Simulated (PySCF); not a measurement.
# CHCl (SMILES [CH]Cl): UMP2/STO-3G

Aim: the vertical triplet–singlet gap of CHCl at UMP2/STO-3G, from 2 runs. Input form: a Python script.

The results are computed with PySCF 2.14.0.

11 further runs of the same task are left out: 1 that didn't finish, 10 set aside as unsound or not needed.

**1. The structure to begin with**

CHCl has 3 atoms, charge 0, and is taken as a triplet. As SMILES, `[CH]Cl`. The shape is that of a GFN2-xTB optimisation.

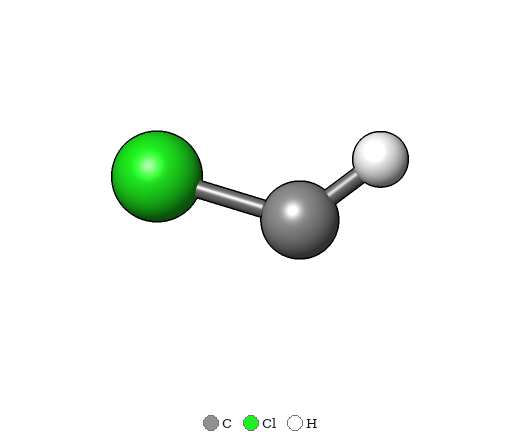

The structure, seen from a chosen angle (carbon grey, chlorine green, hydrogen white).

**2. A single-point energy at UMP2/STO-3G**

The input, calc.py:

```python
from pyscf import gto, scf, mp

mol = gto.M(
    atom='C -0.219390 -0.345910 -0.155120; Cl 1.166020 -0.020350 0.636770; H -0.946630 0.366260 -0.481650',
    spin=2,
    max_memory=1860,
    verbose=4,
    basis='sto-3g',
)

mf = scf.UHF(mol)
mf.conv_tol = 1e-10
mf.kernel()
if not mf.converged:
    mf = mf.newton().run(mf.mo_coeff, mf.mo_occ)

pt = mp.MP2(mf, frozen=6).run()
energy = pt.e_tot
print(f'total energy: {energy:.8f} hartree')
```

Launch:

```
OMP_NUM_THREADS=1 python calc.py
```

Output:

```text
PySCF version 2.14.0

[INPUT] num. atoms = 3
[INPUT] num. electrons = 24
[INPUT] charge = 0
[INPUT] spin (= nelec alpha-beta = 2S) = 2
[INPUT] symmetry False subgroup None
[INPUT] Mole.unit = angstrom
[INPUT] Symbol           X                Y                Z      unit          X                Y                Z       unit  Magmom
[INPUT]  1 C     -0.219390000000  -0.345910000000  -0.155120000000 AA   -0.414587014468  -0.653675163748  -0.293134316443 Bohr   0.0
[INPUT]  2 Cl     1.166020000000  -0.020350000000   0.636770000000 AA    2.203458455765  -0.038455926635   1.203320904339 Bohr   0.0
[INPUT]  3 H     -0.946630000000   0.366260000000  -0.481650000000 AA   -1.788871441297   0.692131090383  -0.910186587897 Bohr   0.0

nuclear repulsion = 39.8272788113739
number of shells = 9
number of NR pGTOs = 45
number of NR cGTOs = 15
basis = sto-3g
ecp = {}

******** <class 'pyscf.scf.uhf.UHF'> ********
method = UHF
initial guess = minao
damping factor = 0
level_shift factor = 0
DIIS = <class 'pyscf.scf.diis.CDIIS'>
diis_start_cycle = 1
diis_space = 8
diis_damp = 0
SCF conv_tol = 1e-10
SCF conv_tol_grad = None
SCF max_cycles = 50
direct_scf = True
direct_scf_tol = 1e-13
number electrons alpha = 13  beta = 11
Set gradient conv threshold to 1e-05
init E= -492.219676415641
[... the frontier-level lines of each cycle are left out ...]


cycle= 1 E= -492.398240772991  delta_E= -0.179  |g|= 0.14  |ddm|= 1.76
cycle= 2 E= -492.42504636107  delta_E= -0.0268  |g|= 0.0609  |ddm|= 0.287
cycle= 3 E= -492.432618107231  delta_E= -0.00757  |g|= 0.0248  |ddm|= 0.177
cycle= 4 E= -492.433981894573  delta_E= -0.00136  |g|= 0.00905  |ddm|= 0.0931
cycle= 5 E= -492.43414217851  delta_E= -0.00016  |g|= 0.00253  |ddm|= 0.0335
cycle= 6 E= -492.434154673832  delta_E= -1.25e-05  |g|= 0.000544  |ddm|= 0.0107
cycle= 7 E= -492.434155243054  delta_E= -5.69e-07  |g|= 7.35e-05  |ddm|= 0.0021
cycle= 8 E= -492.43415525216  delta_E= -9.11e-09  |g|= 1.2e-05  |ddm|= 0.000273
cycle= 9 E= -492.434155252401  delta_E= -2.41e-10  |g|= 3.27e-06  |ddm|= 3.75e-05
cycle= 10 E= -492.434155252421  delta_E= -2.05e-11  |g|= 5.33e-07  |ddm|= 1.38e-05
Extra cycle  E= -492.434155252422  delta_E= -6.82e-13  |g|= 2.64e-07  |ddm|= 1.44e-06
converged SCF energy = -492.434155252422  <S^2> = 2.0137007  2S+1 = 3.0091199

******** <class 'pyscf.mp.ump2.UMP2'> ********
nocc = (np.int64(7), np.int64(5)), nmo = (9, 9)
frozen orbitals 6
E(UMP2) = -492.464134659164  E_corr = -0.0299794067418963
E(SCS-UMP2) = -492.466782952845  E_corr = -0.032627700422921
E_corr(same-spin) = -0.00386260115463988
E_corr(oppo-spin) = -0.0261168055872564
total energy: -492.46413466 hartree
```

Wall time 0.56 s (1 thread of Arm Neoverse V2, shared host); peak memory 0.12 GiB.

**3. The singlet**

The input, job.py:

```python
from pyscf import gto, mp

molecule = gto.Mole()
molecule.atom = [
    ('C', (-0.219390, -0.345910, -0.155120)),
    ('Cl', (1.166020, -0.020350, 0.636770)),
    ('H', (-0.946630, 0.366260, -0.481650)),
]
molecule.verbose = 3
molecule.max_memory = 1860
molecule.basis = 'sto-3g'
molecule.spin = 0
molecule.build()

myscf = molecule.RHF()
myscf.conv_tol = 1e-10
myscf.kernel()
if not myscf.converged:
    myscf = myscf.newton().run(myscf.mo_coeff, myscf.mo_occ)

pt = mp.MP2(myscf, frozen=6).run()
energy = pt.e_tot
print('E(%s) = %.9f' % ('MP2', energy))
```

Launch:

```
OMP_NUM_THREADS=1 python job.py
```

Output:

```text
converged SCF energy = -492.364666712196
E(RMP2) = -492.409272813103  E_corr = -0.0446061009066662
E(SCS-RMP2) = -492.413352360606  E_corr = -0.0486856484096468
E(MP2) = -492.409272813
```

Run time: 0.54 s. Hardware: 1 thread of Arm Neoverse V2, shared host; peak memory 0.12 GiB.

**4. Results**

At UMP2/STO-3G, 6 core orbitals frozen:

| quantity | value |
| --- | --- |
| triplet: total energy | -492.46413 Eh |
| triplet: dipole moment (Hartree–Fock density) | 1.42 D |
| triplet: HOMO energy (Hartree–Fock orbitals) (highest over α and β) | -8.90 eV |
| triplet: LUMO energy (Hartree–Fock orbitals) (lowest over α and β) | 7.09 eV |
| triplet: correlation energy (6 core orbitals frozen) | -30.0 mEh |
| triplet: ⟨S²⟩ of the reference determinant | 2.014 |
| singlet: total energy | -492.40927 Eh |
| singlet: dipole moment (Hartree–Fock density) | 1.75 D |
| singlet: HOMO energy (Hartree–Fock orbitals) | -7.55 eV |
| singlet: LUMO energy (Hartree–Fock orbitals) | 5.46 eV |
| singlet: HOMO–LUMO gap (Hartree–Fock orbitals) | 13.00 eV |
| singlet: correlation energy (6 core orbitals frozen) | -44.6 mEh |
| vertical energy of the singlet above the triplet | 1.493 eV |

At this shape the singlet lies 1.49 eV (34 kcal/mol) above the triplet. In a minimal basis such a difference can be off by several eV, whatever the method. Mulliken charges (triplet) of the mean-field density run from -0.09 on Cl2 to +0.09 on H3; they depend strongly on the basis. Mulliken charges (singlet) of the mean-field density run from -0.06 on Cl2 to +0.08 on H3.
